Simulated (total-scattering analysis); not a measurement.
# Liquid PbCl₂: partial g(r) and coordination numbers

72 atoms of liquid PbCl₂ at 850 K were simulated by ab initio molecular dynamics, DFT, PBE, Gaussian and plane waves, DZVP-MOLOPT-SR basis, GTH potentials, 280 Ry, CSVR thermostat, no spin, fixed volume, run in CP2K. The density is 4.90 g/cm³. All curves are averages over 3.1 ps. Such a short run of a small cell gives bond lengths well, but not slow rearrangements or the number of rare bonds. How it was made: a classical melt of ZrO2 with the elements renamed and the cell rescaled, then run at 980 K with a minimal basis and set to 850 K at once.

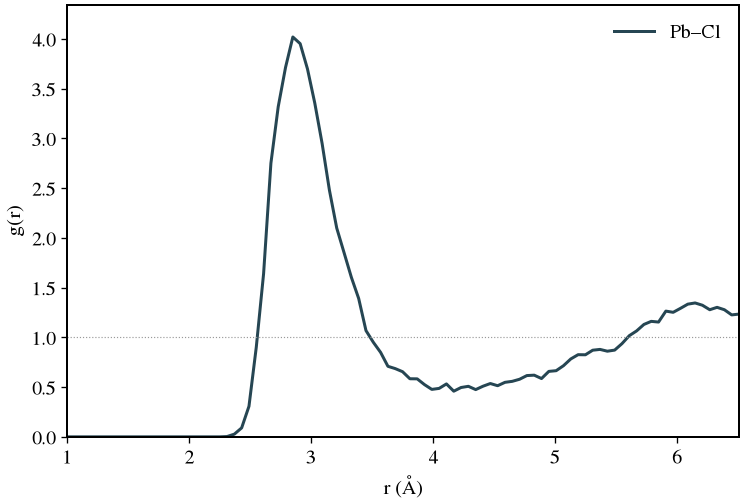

The Pb–Cl curve has its first peak at 2.86 Å and its first minimum at 4.26 Å. Counting up to there gives 7.67 Cl atoms around each Pb. The count from the other side follows from the composition: 7.67 × 0.333/0.667 = 3.83 Pb around each Cl. g(r) doesn't fall to zero there (it stays at 0.49), so the count depends somewhat on where the shell is taken to end. Pb–Pb and Cl–Cl are left out.

Measured cost: 2.1 h on 4 MPI ranks of Arm Neoverse V1, shared host (CP2K, dynamics, PBE, PbCl2, 72 atoms, basis DZVP).
